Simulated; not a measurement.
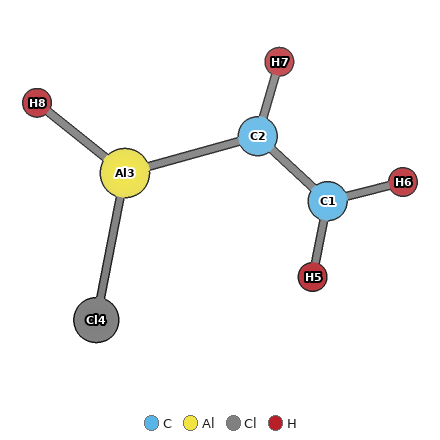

The system is C₂H₄AlCl, SMILES C=[CH][AlH][Cl]; the picture shows the reference structure. First axis: dihedral H5–C1–C2–Al3. Second axis: dihedral C1–C2–Al3–Cl4. Nothing is relaxed (all other coordinates rigid). The grid has 10 × 10 points. Points are written as (first, second). Energies are in kJ/mol, from the lowest grid point. The dihedral twists a double bond; near 90° a spin-restricted reference is unreliable. Method: RKS r2SCAN0-D4/def2-TZVP.

Its coordinates:

```xyz
8

C    -0.3586    1.2983   -0.3089
C     0.4562    0.4766    0.3505
Al    0.2782   -1.4333    0.2115
Cl   -1.2611   -2.1479   -1.0209
H    -1.1507    0.9250   -0.9463
H    -0.2766    2.3773   -0.2461
H     1.2224    0.9374    0.9668
H     1.1824   -2.4904    0.9378
```

Range: dihedral H5–C1–C2–Al3 from −180 to 144°; dihedral C1–C2–Al3–Cl4 from −180 to 144°.

### What will the energy surface look like?

The lowest grid point is at (0°, 0°). Some other grid points that lie below all their computed neighbours, which need not make them true minima: (−180°, 0°) (0.09 kJ/mol higher); (0°, −180°) (0.20 kJ/mol higher); (−180°, −180°) (0.28 kJ/mol higher). The highest grid point, (108°, 108°), lies 261 kJ/mol above the lowest.

| dihedral C1–C2–Al3–Cl4 ↓, dihedral H5–C1–C2–Al3 → | −180 | −144 | −108 | −72 | −36 | 0 | 36 | 72 | 108 | 144 |
| --- | --- | --- | --- | --- | --- | --- | --- | --- | --- | --- |
| 144 | 6 | 61 | 230 | 248 | 71 | 6 | 61 | 230 | 248 | 71 |
| 108 | 15 | 72 | 246 | 261 | 79 | 15 | 72 | 246 | 261 | 79 |
| 72 | 15 | 78 | 257 | 249 | 74 | 15 | 78 | 257 | 250 | 74 |
| 36 | 6 | 71 | 245 | 231 | 62 | 6 | 71 | 245 | 231 | 62 |
| 0 | 0 | 61 | 228 | 229 | 61 | 0 | 61 | 228 | 229 | 61 |
| −36 | 6 | 62 | 231 | 245 | 71 | 6 | 62 | 231 | 245 | 71 |
| −72 | 15 | 74 | 249 | 258 | 79 | 15 | 73 | 249 | 258 | 79 |
| −108 | 15 | 79 | 260 | 247 | 72 | 15 | 79 | 260 | 247 | 72 |
| −144 | 6 | 71 | 248 | 230 | 61 | 6 | 71 | 247 | 230 | 62 |
| −180 | 0 | 61 | 230 | 230 | 61 | 0 | 61 | 230 | 230 | 61 |

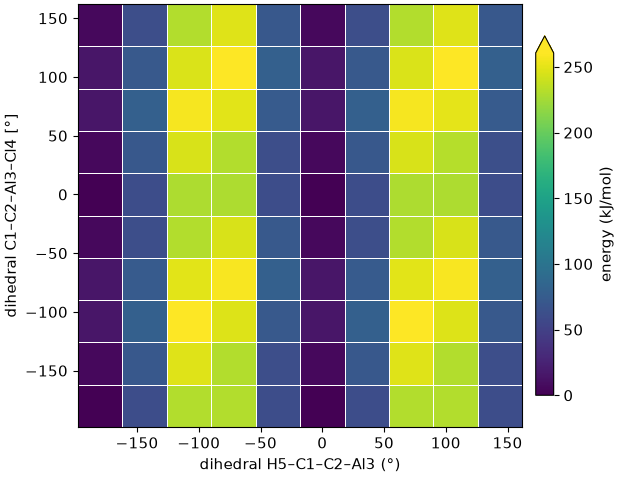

Drawn: one coloured cell a grid point, one colour for all values above the top of the scale.

Time for the 100 points that were run: 6.9 min on 1 thread of AMD EPYC 9R45 96-Core Processor (Zen 5), with other jobs on the host.
